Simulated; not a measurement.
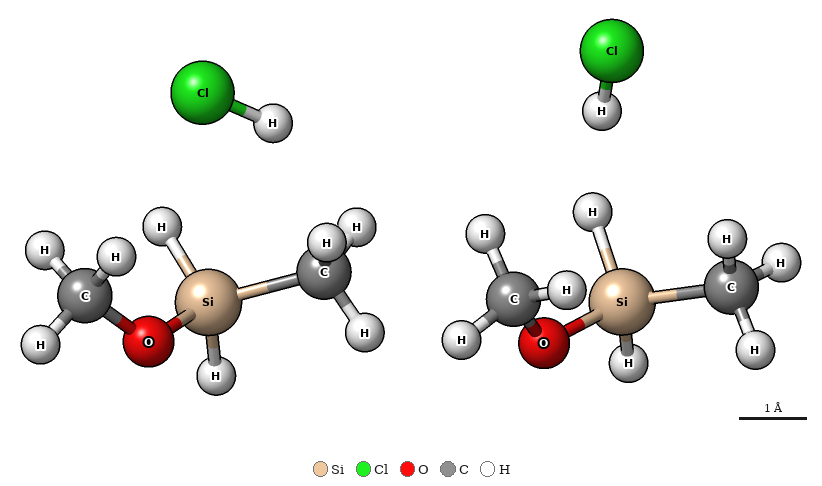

Two geometries of C2H9ClOSi, drawn at one scale. One is the start of a relaxation, the other its converged end. The picture is a ball-and-stick view, seen at a tilt.

The calculation used RKS PBE0-D4/def2-mTZVP. Settings: no spin polarisation; force threshold 0.03 eV/Å; at most 50 steps.

Which geometry has the lower energy?

Answer. The right one is the relaxed one. The run was meant to prepare an end point of a later path (reaction) calculation, from a guessed geometry; whether the relaxed structure still is that end point isn't judged here. The atom that moves furthest after the best rigid fit is an H atom (1.31 Å). Largest moves by element: H 1.31 Å, Cl 0.64 Å, O 0.46 Å, C 0.30 Å, Si 0.13 Å. Among the contacts that change: H–Si 1.488 → 1.508 Å, Cl–H 1.314 → 1.304 Å, C–Si 1.874 → 1.865 Å, H–Si 1.488 → 1.482 Å. Bond angles that change, for instance: H–Si–C 107.4° → 112.1°, Si–O–C 127.5° → 122.9°, H–Si–C 112.0° → 107.8°. Among other motions, groups turn about O–Si by about 35°, C–Si by about 25°, C–O by about 20°. After 14 accepted moves (17 points after the start) the energy has fallen by 20.3 kJ/mol. Largest force component: 0.41 eV/Å at the start, 0.026 eV/Å at the end. The line search rejected the trial steps at points 11, 12, 16 of the run, counted from 0.

The PBE0-D4/def2-mTZVP relaxation behind this (14 atoms in its input) took 80 s on 4 threads of Arm Neoverse N1, with a peak memory of 0.38 GiB. Command: `dft run input.yaml --threads 4 --pin off --max-ram 5120MiB --backend cpu --events-out ev --progress --plain --runs-dir out`. The host was shared, and the program was a development build.
